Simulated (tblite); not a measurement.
# Run report: C4H9AlF2O, geometry relaxation (part 1 of 4)

- system: C4H9AlF2O
- method: GFN2-xTB geometry optimisation, gas phase (tblite 0.8.0)

It belongs to a series of runs on one base structure; here: H on C replaced by F.

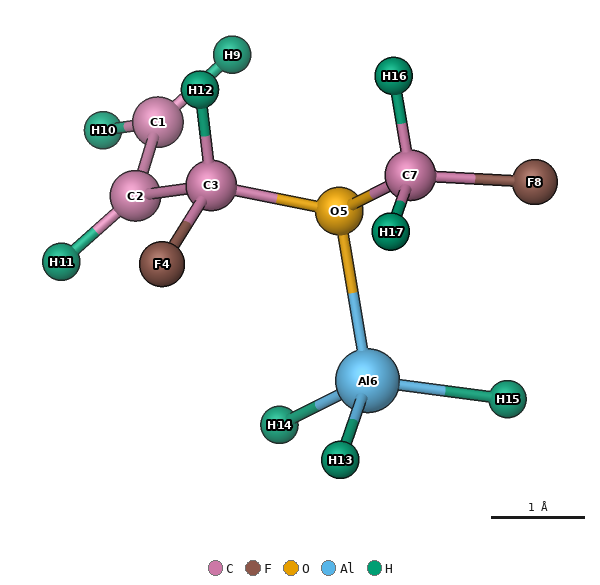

**Figure 1.** The structure as given in the input (ball-and-stick view, seen at a tilt; atoms are numbered from 1 in the order of the input). Sticks mark near contacts. Bond lengths as drawn: Al–H 1.59 to 1.60 Å, Al–O 1.90 Å, C–C 1.35 to 1.50 Å, C–F 1.38 to 1.41 Å, C–H 1.07 to 1.12 Å and C–O 1.42 to 1.44 Å.

### The input
```
{"job": {"kind": "relax", "xc": "GFN2-xTB", "basis": "xTB"}, "charge": 0, "multiplicity": 1}
C      2.519600    -0.382400     0.324300
C      1.726100     0.417200    -0.424900
C      0.416900     0.913400     0.106200
F     -0.148000     1.814100    -0.818700
O     -0.479000    -0.167900     0.410100
Al    -1.127400    -1.023000    -1.158300
C     -1.576500     0.320500     1.161400
F     -2.339500    -0.734900     1.631400
H      2.214200    -0.687400     1.324000
H      3.455500    -0.730400    -0.064100
H      2.056800     0.700300    -1.410600
H      0.643300     1.494100     1.025700
H     -2.059400    -0.016800    -1.966800
H      0.109100    -1.477200    -2.073900
H     -1.971400    -2.304400    -0.742900
H     -1.226400     0.859700     2.083400
H     -2.221100     1.017200     0.583700
```

The first line tells a small driver script what to run in tblite; the rest is the geometry in Å.

Hardware: 1 CPU thread, shared host.

Launch command:
```bash
OMP_NUM_THREADS=1 python <driver script> task.json out
```

### What the program printed
```
step      E/eV     max force
  0    -754.17137    2.813
  1    -754.42496    2.129
  2    -754.62746    1.373
  3    -754.71343    0.634
  4    -754.77758    0.423
  5    -754.80194    0.294
  6    -754.81358    0.258
  7    -754.82104    0.238
  8    -754.82727    0.218
  9    -754.83209    0.205
 10    -754.83602    0.179
 11    -754.84051    0.175
 12    -754.84702    0.214
 13    -754.85448    0.236
 14    -754.86037    0.172
 15    -754.86445    0.153
 16    -754.86716    0.123
 17    -754.86939    0.128
 18    -754.87161    0.112
 19    -754.87360    0.133
 20    -754.87574    0.148
 21    -754.87807    0.140
 22    -754.88017    0.128
 23    -754.88176    0.101
 24    -754.88326    0.126
 25    -754.88539    0.153
 26    -754.88899    0.172
 27    -754.89448    0.213
 28    -754.90041    0.208
 29    -754.90532    0.184
 30    -754.91056    0.202
 31    -754.91771    0.220
 32    -754.92796    0.371
 33    -754.94057    0.432
 34    -754.92239    0.817
 35    -754.96294    0.257
 36    -754.97412    0.246
 37    -755.00129    0.650
 38    -755.01917    0.383
 39    -755.03694    0.359
 40    -755.05989    0.903
 41    -755.08551    0.332
 42    -755.10229    0.314
 43    -755.12483    0.837
 44    -755.15259    0.393
 45    -755.16662    0.331
 46    -755.18730    0.348
 47    -755.19500    0.154
 48    -755.20005    0.152
 49    -755.20939    0.310
 50    -755.21484    0.245
 51    -755.22345    0.203
 52    -755.23044    0.206
 53    -755.23587    0.215
 54    -755.24265    0.217
 55    -755.24958    0.183
 56    -755.25424    0.128
 57    -755.25634    0.125
 58    -755.25785    0.098
 59    -755.25960    0.089
 60    -755.26139    0.147
 61    -755.26311    0.100
 62    -755.26500    0.109
 63    -755.26733    0.126
 64    -755.27007    0.157
 65    -755.27319    0.173
 66    -755.27682    0.192
 67    -755.28026    0.173
 68    -755.28285    0.138
 69    -755.28459    0.091
 70    -755.28551    0.050
 71    -755.28596    0.052
 72    -755.28646    0.047
 73    -755.28683    0.046
 74    -755.28710    0.040
 75    -755.28735    0.037
 76    -755.28767    0.043
 77    -755.28807    0.058
 78    -755.28852    0.067
 79    -755.28896    0.067
 80    -755.28940    0.059
 81    -755.28989    0.058
 82    -755.29056    0.073
 83    -755.29153    0.104
 84    -755.29275    0.115
 85    -755.29396    0.091
 86    -755.29496    0.063
 87    -755.29560    0.050
 88    -755.29591    0.036
 89    -755.29610    0.030
 90    -755.29623    0.022
 91    -755.29632    0.023
 92    -755.29641    0.022
 93    -755.29652    0.026
 94    -755.29666    0.035
 95    -755.29681    0.037
 96    -755.29698    0.030
 97    -755.29712    0.029
 98    -755.29721    0.024
 99    -755.29728    0.018
100    -755.29733    0.017
101    -755.29738    0.016
102    -755.29744    0.016
103    -755.29749    0.014
104    -755.29754    0.018
105    -755.29759    0.020
106    -755.29768    0.023
107    -755.29782    0.034
108    -755.29801    0.035
109    -755.29818    0.023
110    -755.29829    0.023
111    -755.29836    0.025
112    -755.29845    0.027
113    -755.29856    0.025
114    -755.29869    0.024
115    -755.29881    0.022
116    -755.29892    0.025
117    -755.29904    0.024
118    -755.29915    0.024
119    -755.29927    0.022
120    -755.29937    0.024
121    -755.29948    0.026
122    -755.29961    0.031
123    -755.29977    0.037
124    -755.29996    0.033
125    -755.30015    0.036
126    -755.30030    0.031
127    -755.30041    0.019
128    -755.30048    0.016
129    -755.30053    0.015
130    -755.30057    0.014
131    -755.30062    0.016
132    -755.30069    0.020
133    -755.30079    0.025
134    -755.30091    0.022
135    -755.30100    0.018
136    -755.30106    0.016
137    -755.30110    0.014
138    -755.30114    0.018
139    -755.30120    0.019
140    -755.30126    0.014
141    -755.30131    0.015
142    -755.30134    0.013
143    -755.30138    0.013
144    -755.30142    0.014
145    -755.30146    0.014
146    -755.30148    0.012
147    -755.30150    0.009
```

### Trajectory as extended XYZ (Å, eV, eV/Å), 48 of the 148 frames kept, from step=0 to step=147
```
17
Properties=species:S:1:pos:R:3:forces:R:3 step=0 energy=-754.17137
C     2.5196   -0.3824    0.3243   -1.2750   0.9850  -0.5450
C     1.7261    0.4172   -0.4249    1.1500  -1.5230   0.8780
C     0.4169    0.9134    0.1062    0.1690   0.1710  -0.4020
F    -0.1480    1.8141   -0.8187    0.1790  -1.0400   1.1070
O    -0.4790   -0.1679    0.4101    0.0180   1.7570  -0.0010
Al   -1.1274   -1.0230   -1.1583   -0.7480  -1.5480  -2.2270
C    -1.5765    0.3205    1.1614   -0.6020  -0.2380   1.0860
F    -2.3395   -0.7349    1.6314    0.9230   1.0100  -0.7930
H     2.2142   -0.6874    1.3240    0.2190   0.0200  -0.3610
H     3.4555   -0.7304   -0.0641    0.0480  -0.0630   0.0740
H     2.0568    0.7003   -1.4106   -0.3490   0.1580  -0.0490
H     0.6433    1.4941    1.0257   -0.4710   0.0420  -0.1250
H    -2.0594   -0.0168   -1.9668    0.1620   0.3560   0.5830
H     0.1091   -1.4772   -2.0739    0.2150   0.4040   0.6630
H    -1.9714   -2.3044   -0.7429    0.2740   0.4120   0.5740
H    -1.2264    0.8597    2.0834    0.0270  -0.3440  -0.4370
H    -2.2211    1.0172    0.5837    0.0610  -0.5590  -0.0240
17
Properties=species:S:1:pos:R:3:forces:R:3 step=3 energy=-754.71343
C     2.5106   -0.3778    0.3230    0.0580  -0.0970  -0.0070
C     1.7371    0.3823   -0.4225   -0.1790   0.0290  -0.0280
C     0.4368    0.9159    0.1047   -0.0040  -0.1580   0.3270
F    -0.1434    1.7688   -0.7731   -0.1000   0.2970  -0.3120
O    -0.4858   -0.0931    0.4028   -0.1800  -0.4460  -0.1700
Al   -1.1717   -1.1071   -1.2868   -0.2840  -0.1450  -0.5480
C    -1.5897    0.3389    1.1889    0.4020   0.1440  -0.4260
F    -2.3023   -0.7093    1.5952    0.0790  -0.3040  -0.1100
H     2.2237   -0.6875    1.3094   -0.0040  -0.0740   0.1360
H     3.4467   -0.7301   -0.0540    0.2060  -0.1290  -0.0070
H     2.0339    0.7061   -1.4071   -0.1910   0.0150  -0.0540
H     0.6188    1.5003    1.0201    0.0430   0.2090   0.1950
H    -2.0516    0.0079   -1.9318   -0.0490   0.2750   0.1780
H     0.1295   -1.4537   -2.0354    0.4450   0.0980   0.1420
H    -1.9578   -2.2855   -0.7033   -0.0360  -0.1350   0.4230
H    -1.2194    0.8497    2.0755    0.1600   0.2540   0.3860
H    -2.2223    0.9863    0.5845   -0.3660   0.1690  -0.1250
17
Properties=species:S:1:pos:R:3:forces:R:3 step=6 energy=-754.81358
C     2.5145   -0.3861    0.3206   -0.0140  -0.0420   0.0090
C     1.7289    0.3727   -0.4198    0.0170   0.0450   0.0870
C     0.4338    0.9089    0.1203   -0.0710   0.0540  -0.1020
F    -0.1433    1.7733   -0.7761    0.0980   0.0680  -0.0150
O    -0.4951   -0.0984    0.3860    0.0280   0.0280  -0.0150
Al   -1.2098   -1.1471   -1.3721    0.0410   0.0900   0.1700
C    -1.5731    0.3547    1.1728   -0.1170  -0.1380   0.0010
F    -2.2764   -0.7192    1.5711    0.1180   0.0030  -0.0350
H     2.2278   -0.6937    1.3138    0.0460  -0.0210  -0.0340
H     3.4580   -0.7407   -0.0499    0.0160  -0.0530  -0.0030
H     2.0065    0.7081   -1.4092   -0.1520  -0.0540   0.0420
H     0.6128    1.5163    1.0326   -0.0300  -0.0820  -0.0350
H    -2.0560    0.0423   -1.9064   -0.1150   0.1410  -0.0280
H     0.1766   -1.4369   -2.0100    0.1660   0.0360   0.0280
H    -1.9560   -2.2917   -0.6529   -0.0080  -0.0920   0.1120
H    -1.2073    0.8618    2.0903   -0.0360  -0.0340  -0.2530
H    -2.2487    0.9877    0.5791    0.0130   0.0500   0.0710
17
Properties=species:S:1:pos:R:3:forces:R:3 step=9 energy=-754.83209
C     2.5149   -0.3920    0.3196    0.0200   0.0060  -0.0020
C     1.7282    0.3764   -0.4098   -0.0120  -0.0480  -0.0370
C     0.4269    0.9125    0.1148    0.1300  -0.0090   0.0490
F    -0.1322    1.7856   -0.7824    0.0400  -0.0120   0.0200
O    -0.4957   -0.1003    0.3772   -0.0860   0.1260  -0.1370
Al   -1.2090   -1.1385   -1.3602    0.0570   0.0180   0.0800
C    -1.5783    0.3456    1.1631    0.0300   0.0590  -0.0890
F    -2.2632   -0.7291    1.5659   -0.0460  -0.1140   0.0110
H     2.2336   -0.6985    1.3133    0.0300  -0.0330   0.0180
H     3.4609   -0.7492   -0.0502   -0.0860  -0.0010  -0.0100
H     1.9841    0.7016   -1.4059   -0.0350  -0.0250  -0.0220
H     0.6082    1.5100    1.0319   -0.0770  -0.0220  -0.0050
H    -2.0705    0.0636   -1.9054    0.0050  -0.0310   0.0510
H     0.2033   -1.4291   -2.0016   -0.0690   0.0830   0.1170
H    -1.9559   -2.3035   -0.6315    0.0870   0.0780   0.0010
H    -1.2084    0.8622    2.0660    0.0270   0.0030  -0.0280
H    -2.2537    0.9946    0.5854   -0.0170  -0.0780  -0.0170
17
Properties=species:S:1:pos:R:3:forces:R:3 step=13 energy=-754.85448
C     2.5155   -0.3991    0.3221   -0.0380  -0.0270   0.0030
C     1.7255    0.3654   -0.4066   -0.0190   0.0090  -0.0020
C     0.4364    0.9164    0.1134   -0.2260   0.0100  -0.0670
F    -0.0970    1.8046   -0.7851    0.0820   0.1370  -0.0250
O    -0.5194   -0.0764    0.3202    0.0220  -0.1490   0.0410
Al   -1.1962   -1.1174   -1.3235   -0.0810   0.0820  -0.0390
C    -1.5847    0.3373    1.1346   -0.0610  -0.0580   0.0620
F    -2.2437   -0.7587    1.5524    0.1200   0.1770  -0.0680
H     2.2513   -0.7138    1.3182   -0.0130   0.0490   0.0190
H     3.4472   -0.7661   -0.0596    0.0830  -0.0570  -0.0820
H     1.9458    0.6829   -1.4127    0.1270  -0.0600  -0.0400
H     0.5825    1.4988    1.0402    0.0660  -0.0010   0.0960
H    -2.0857    0.0785   -1.8834    0.0630  -0.1240   0.0700
H     0.2200   -1.3891   -1.9488   -0.0180   0.0580   0.0570
H    -1.9247   -2.2931   -0.5994    0.0680   0.0500   0.0020
H    -1.2013    0.8617    2.0257    0.0020  -0.0440   0.0560
H    -2.2786    0.9802    0.5823   -0.1790  -0.0520  -0.0830
17
Properties=species:S:1:pos:R:3:forces:R:3 step=16 energy=-754.86716
C     2.5140   -0.4050    0.3211   -0.0030  -0.0230  -0.0500
C     1.7210    0.3592   -0.4073    0.0010   0.0060   0.0070
C     0.4288    0.9187    0.1099    0.0780   0.0280  -0.0110
F    -0.0736    1.8265   -0.7868   -0.0030   0.0690   0.0350
O    -0.5314   -0.0720    0.2969    0.0150   0.0840   0.0890
Al   -1.1968   -1.1023   -1.3114    0.0090  -0.0340  -0.0100
C    -1.5911    0.3363    1.1224   -0.0300   0.0520  -0.0240
F    -2.2286   -0.7625    1.5428   -0.0430  -0.0600   0.0620
H     2.2585   -0.7154    1.3224   -0.0010   0.0640  -0.0360
H     3.4436   -0.7782   -0.0718   -0.0400  -0.0050  -0.0120
H     1.9433    0.6667   -1.4191    0.0860  -0.0690   0.0530
H     0.5750    1.4908    1.0505    0.0350  -0.0930  -0.0640
H    -2.0859    0.0708   -1.8645   -0.0530   0.0190  -0.0180
H     0.2221   -1.3619   -1.9157    0.0450   0.0380  -0.0210
H    -1.9006   -2.2800   -0.5853   -0.0010  -0.0310   0.0290
H    -1.1976    0.8572    2.0138   -0.0590  -0.0030  -0.0360
H    -2.3076    0.9631    0.5723   -0.0360  -0.0410   0.0060
17
Properties=species:S:1:pos:R:3:forces:R:3 step=19 energy=-754.87360
C     2.5117   -0.4118    0.3154    0.0060   0.0130   0.0290
C     1.7194    0.3564   -0.4074    0.0240  -0.0300  -0.0560
C     0.4308    0.9241    0.1048    0.0430  -0.0040   0.0340
F    -0.0593    1.8494   -0.7821   -0.0100  -0.0270   0.0660
O    -0.5357   -0.0609    0.2935   -0.0360   0.0170  -0.1080
Al   -1.1961   -1.0977   -1.3056    0.0370  -0.0360   0.0060
C    -1.6008    0.3376    1.1149   -0.0020  -0.0370   0.0160
F    -2.2228   -0.7694    1.5446   -0.0120  -0.0260   0.0270
H     2.2624   -0.7072    1.3204   -0.0040  -0.0020   0.0320
H     3.4377   -0.7874   -0.0818   -0.0280  -0.0190  -0.0120
H     1.9547    0.6477   -1.4174    0.0340   0.0100  -0.0680
H     0.5783    1.4754    1.0508    0.0740   0.0530   0.0570
H    -2.0947    0.0695   -1.8567   -0.0540   0.0170  -0.0280
H     0.2315   -1.3405   -1.9007    0.0140   0.0240  -0.0410
H    -1.8872   -2.2783   -0.5722   -0.0040  -0.0380   0.0100
H    -1.2054    0.8563    2.0028   -0.0770   0.1040   0.0320
H    -2.3314    0.9486    0.5666   -0.0040  -0.0180   0.0030
17
Properties=species:S:1:pos:R:3:forces:R:3 step=22 energy=-754.88017
C     2.5100   -0.4170    0.3130    0.0020   0.0210   0.0260
C     1.7213    0.3488   -0.4160   -0.0030   0.0110  -0.0020
C     0.4402    0.9294    0.1050   -0.0720  -0.0190   0.0230
F    -0.0445    1.8714   -0.7650    0.0290   0.0160   0.0310
O    -0.5465   -0.0438    0.2756   -0.0080  -0.0460   0.0160
Al   -1.1908   -1.0977   -1.2994   -0.0470   0.0590  -0.0120
C    -1.6123    0.3354    1.1088   -0.0020  -0.0020   0.0140
F    -2.2169   -0.7806    1.5513    0.1080   0.0640  -0.0230
H     2.2660   -0.6978    1.3232   -0.0010  -0.0240   0.0270
H     3.4263   -0.8015   -0.0942    0.0300  -0.0530   0.0210
H     1.9727    0.6278   -1.4261   -0.0660   0.0330  -0.0510
H     0.5950    1.4650    1.0593    0.0710   0.0210   0.0500
H    -2.1128    0.0687   -1.8523    0.0120  -0.0790  -0.0040
H     0.2439   -1.3126   -1.8916   -0.0150  -0.0080  -0.0560
H    -1.8721   -2.2826   -0.5565    0.0230  -0.0230  -0.0240
H    -1.2281    0.8714    1.9935   -0.0510   0.0470  -0.0350
H    -2.3584    0.9276    0.5614   -0.0100  -0.0160   0.0000
17
Properties=species:S:1:pos:R:3:forces:R:3 step=25 energy=-754.88539
C     2.5102   -0.4167    0.3137    0.0100  -0.0210  -0.0370
C     1.7224    0.3455   -0.4227   -0.0170   0.0000   0.0440
C     0.4425    0.9302    0.1108    0.1000   0.0210   0.0180
F    -0.0350    1.8864   -0.7468    0.0010   0.0220   0.0260
O    -0.5521   -0.0377    0.2709    0.0600   0.0750   0.0820
Al   -1.1923   -1.0935   -1.2987    0.0200  -0.0450  -0.0120
C    -1.6184    0.3373    1.1065    0.0090   0.0710  -0.0530
F    -2.2018   -0.7820    1.5575    0.0270  -0.0640   0.0490
H     2.2668   -0.6933    1.3276    0.0080   0.0100  -0.0540
H     3.4213   -0.8168   -0.0967   -0.0240  -0.0020   0.0640
H     1.9766    0.6210   -1.4372   -0.1270  -0.0010   0.0860
H     0.6192    1.4603    1.0698   -0.0290  -0.0860  -0.0430
H    -2.1241    0.0555   -1.8539   -0.0170  -0.0300  -0.0140
H     0.2464   -1.2985   -1.9006   -0.0710  -0.0010  -0.0300
H    -1.8611   -2.2902   -0.5536    0.0400   0.0200  -0.0390
H    -1.2522    0.8920    1.9861    0.0380   0.0370  -0.0400
H    -2.3754    0.9124    0.5575   -0.0300  -0.0030  -0.0470
17
Properties=species:S:1:pos:R:3:forces:R:3 step=28 energy=-754.90041
C     2.5107   -0.4265    0.3091   -0.0170  -0.1260  -0.0490
C     1.7204    0.3299   -0.4315   -0.0220  -0.0030   0.0460
C     0.4667    0.9412    0.1314    0.0800   0.0870   0.0330
F     0.0179    1.9544   -0.6776    0.0240  -0.0010   0.0250
O    -0.5646    0.0082    0.2532    0.0320   0.0860  -0.0750
Al   -1.1919   -1.0813   -1.2905    0.1310  -0.1620  -0.0050
C    -1.6443    0.3530    1.0800    0.0190  -0.0190   0.0050
F    -2.1233   -0.8004    1.5804   -0.0460   0.0700   0.0920
H     2.2785   -0.6808    1.3317   -0.0290   0.0550  -0.0340
H     3.3987   -0.8795   -0.0955    0.0050   0.0770  -0.0220
H     1.9414    0.5887   -1.4581   -0.0500  -0.0370   0.1060
H     0.6855    1.4187    1.1050   -0.1280  -0.0380   0.0690
H    -2.1716    0.0050   -1.8508   -0.0910   0.0870  -0.0370
H     0.2436   -1.2326   -1.9166   -0.0890  -0.0220  -0.0430
H    -1.7970   -2.3058   -0.5396    0.0210   0.0170  -0.0200
H    -1.3214    0.9704    1.9320    0.0990   0.0460  -0.0160
H    -2.4564    0.8492    0.5276    0.0610  -0.1170  -0.0750
```

The GFN2-xTB geometry optimisation behind this (17 atoms in its input) took 2.5 s on one thread of Intel Xeon at 2.7 GHz, with a peak memory of 0.18 GiB. The machine was shared, so the time is rough.
